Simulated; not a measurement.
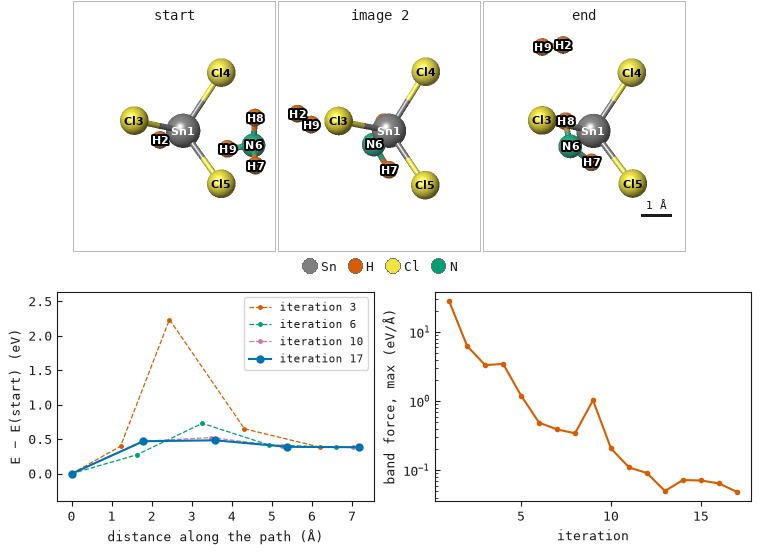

NEB run on SnNH₄Cl₃, made up at the start of SnHCl$_{3}$ and NH$_{3}$. Images are numbered from 0 (start) to 4 (end). The plot follows the band through its iterations. A ball-and-stick model, seen from a free direction.

Method: RKS PBE/def2-SVP.

Input
```yaml
crystal:
  periodic: [false, false, false]
  atoms:
    - { symbol: Sn, position_ang: [0.235131, 0.015984, -0.023532] }
    - { symbol: H, position_ang: [0.467696, -0.125699, 1.671295] }
    - { symbol: Cl, position_ang: [2.360547, 0.055914, -1.044845] }
    - { symbol: Cl, position_ang: [-0.801906, 2.028731, -0.69809] }
    - { symbol: Cl, position_ang: [-0.878984, -1.818329, -1.011257] }
    - { symbol: "N", position_ang: [-2.815639, -0.041178, 1.433968] }
    - { symbol: H, position_ang: [-2.692945, -0.823836, 0.78301] }
    - { symbol: H, position_ang: [-2.647427, 0.840165, 0.937619] }
    - { symbol: H, position_ang: [-2.154573, -0.131751, 2.211032] }
basis:
  gaussian: { orbitals: def2-SVP }
hamiltonian:
  xc: pbe
neb:
  order_check: false
  images: 3
  f_tol: 0.05
  max_iterations: 60
  climbing: false
  final_atoms:
    - { symbol: Sn, position_ang: [-0.58829398, -0.31578938, -0.54505814] }
    - { symbol: H, position_ang: [-0.69824549, 1.72202545, 2.39034124] }
    - { symbol: Cl, position_ang: [1.57142248, -1.02091321, 0.04711204] }
    - { symbol: Cl, position_ang: [-0.5299973, 2.05133821, -0.66181899] }
    - { symbol: Cl, position_ang: [-1.12574909, -1.17093251, -2.67030699] }
    - { symbol: "N", position_ang: [-1.95273872, -1.0655026, 0.7878097] }
    - { symbol: H, position_ang: [-2.86568918, -1.11884161, 0.30816567] }
    - { symbol: H, position_ang: [-2.06511263, -0.39299747, 1.56214401] }
    - { symbol: H, position_ang: [-0.6736961, 1.3116141, 3.04081146] }
  initial_path:
    images:
      - { positions_ang: [[0.235131, 0.015984, -0.023532], [0.467696, -0.125699, 1.671295], [2.360547, 0.055914, -1.044845], [-0.801906, 2.028731, -0.69809], [-0.878984, -1.818329, -1.011257], [-2.815639, -0.041178, 1.433968], [-2.692945, -0.823836, 0.78301], [-2.647427, 0.840165, 0.937619], [-2.154573, -0.131751, 2.211032]] }
      - { positions_ang: [[0.11739861, 0.01453905, -0.01202507], [0.23439301, -0.07480096, 1.88022445], [2.31612021, 0.04700963, -0.92454717], [-0.97360083, 2.00845176, -0.7327429], [-1.00281163, -1.88134786, -0.92414496], [-2.54651553, -0.02615494, 1.09574561], [-2.84389021, -0.71839039, 0.52199541], [-2.60646824, 0.71007392, 1.26321641], [-1.62272538, -0.07937922, 2.09147822]] }
      - { positions_ang: [[-0.00033379, 0.0130941, -0.00051814], [0.00109003, -0.02390291, 2.08915389], [2.27169341, 0.03810527, -0.80424934], [-1.14529567, 1.98817252, -0.76739579], [-1.12663925, -1.94436672, -0.83703292], [-2.27739207, -0.01113187, 0.75752322], [-2.99483542, -0.61294478, 0.26098082], [-2.56550949, 0.57998284, 1.58881381], [-1.09087776, -0.02700744, 1.97192445]] }
      - { positions_ang: [[-0.29431389, -0.15134764, -0.27278814], [-0.34857773, 0.84906127, 2.23974757], [1.92155795, -0.49140397, -0.37856865], [-0.83764648, 2.01975537, -0.71460739], [-1.12619417, -1.55764961, -1.75366996], [-2.11506539, -0.53831723, 0.77266646], [-2.9302623, -0.86589319, 0.28457324], [-2.31531106, 0.09349269, 1.57547891], [-0.88228693, 0.64230333, 2.50636795]] }
      - { positions_ang: [[-0.58829398, -0.31578938, -0.54505814], [-0.69824549, 1.72202545, 2.39034124], [1.57142248, -1.02091321, 0.04711204], [-0.5299973, 2.05133821, -0.66181899], [-1.12574909, -1.17093251, -2.67030699], [-1.95273872, -1.0655026, 0.7878097], [-2.86568918, -1.11884161, 0.30816567], [-2.06511263, -0.39299747, 1.56214401], [-0.6736961, 1.3116141, 3.04081146]] }
```

Command:
```bash
dft run input.yaml --threads 2 --pin off --max-ram 3072MiB --backend cpu --events-out ev --progress --plain --runs-dir out
```

Question: Did the band converge, and can the barrier be trusted?

Answer: The run is converged, with reservations. The band converged in 17 iterations. The largest component of the band force went from 28 to 0.049 eV/Å. No image climbed, so unless symmetry puts the highest image on the saddle point, the true maximum along this path can be higher. So few images resolve the path coarsely. The first iteration put the highest image at 5.19 eV. The highest point, image 2, lies 0.48 eV above the start and 0.10 eV above the end; the end is at +0.38 eV relative to the start.

Limits of the set-up: the start holds two separate molecules, 2.7 Å apart at their closest, whose relative position is a soft coordinate and is computed without a dispersion correction.

The run took 2.6 min on 2 threads of Arm Neoverse V1, on a shared host, peak memory 0.17 GiB.
